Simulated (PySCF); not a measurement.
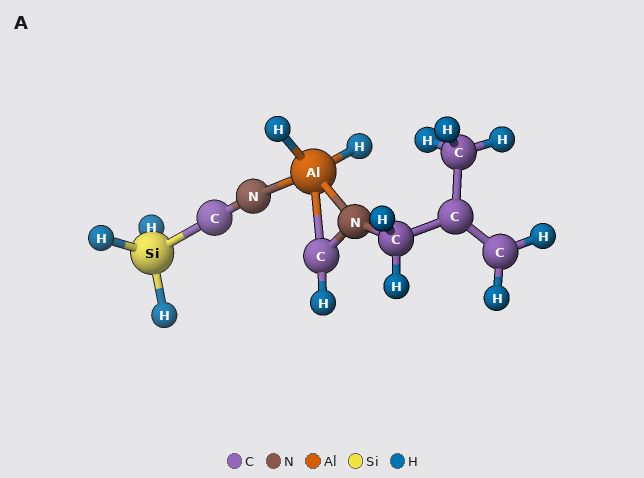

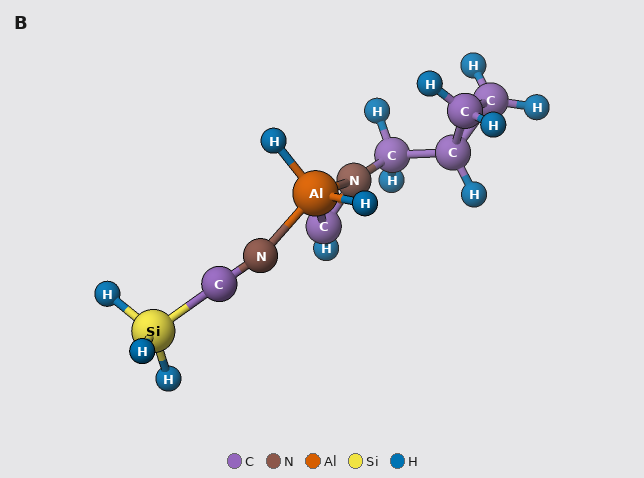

2 stationary structures of one formula. Geometries: GFN2-xTB. Electronic energies: PBE0/pcSseg-1 (PySCF 2.14.0), without zero-point energy. No frequency run is at hand to confirm each as a minimum. Each is one conformer, not always the lowest.

> Which structure is the most stable?

A is lowest; B lies 21.3 kJ/mol above it.

The geometry is semi-empirical. Around Al, Si such bond lengths and angles can be off by a tenth of an ångström or more and by several degrees, and values that hang on the shape move with them.

Run times: two timed runs behind this (PBE0/pcSseg-1 NMR shielding; inputs of 23 atoms) took 2.7 min of wall time each, on one thread of Arm Neoverse N1. The hosts were shared with other jobs, which can slow a run.
